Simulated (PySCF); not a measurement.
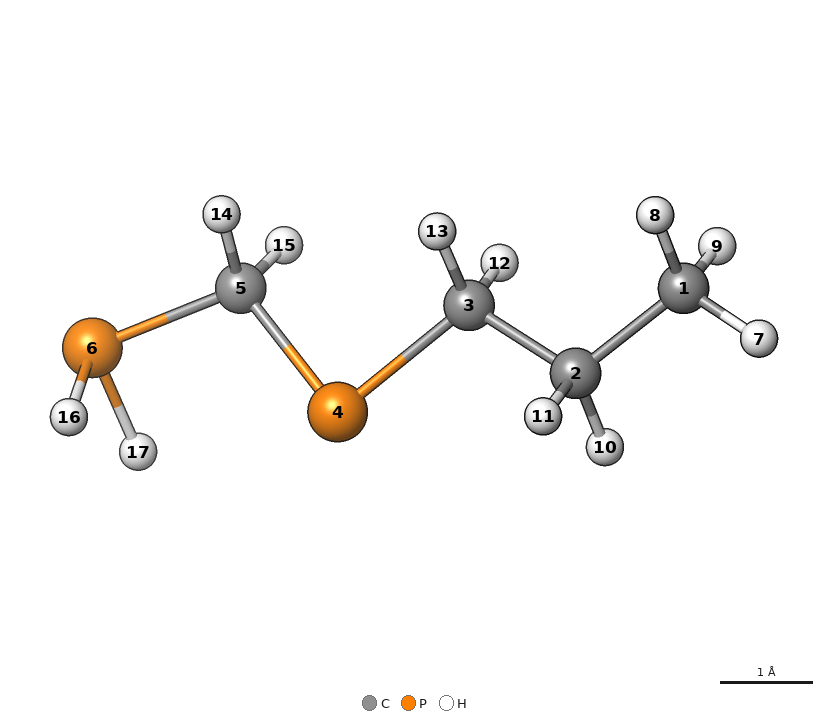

Atoms carry their numbers in the input. The species has charge −1 and is a spin singlet. The computed structure is the end point of a GFN2-xTB optimisation. No frequency run is at hand to confirm it as a minimum.

Give these bond angles: C2–C1–H7, C2–C1–H8, C1–C2–C3, C1–C2–H10, C3–C2–H10, C2–C3–P4, C2–C3–H12, P4–C3–H12, C3–P4–C5, P4–C5–P6, P4–C5–H14, P6–C5–H14, C5–P6–H16.

```tsv
angle	degrees
C2–C1–H7	111.1
C2–C1–H8	110.4
C1–C2–C3	112.2
C1–C2–H10	110.0
C3–C2–H10	108.7
C2–C3–P4	111.2
C2–C3–H12	109.8
P4–C3–H12	109.1
C3–P4–C5	93.4
P4–C5–P6	111.2
P4–C5–H14	112.2
P6–C5–H14	106.8
C5–P6–H16	96.3
```

Cost: the TDDFT B3LYP/def2-SVPD run behind this (17 atoms in its input) took 77 s of wall time on one thread (processor not recorded).
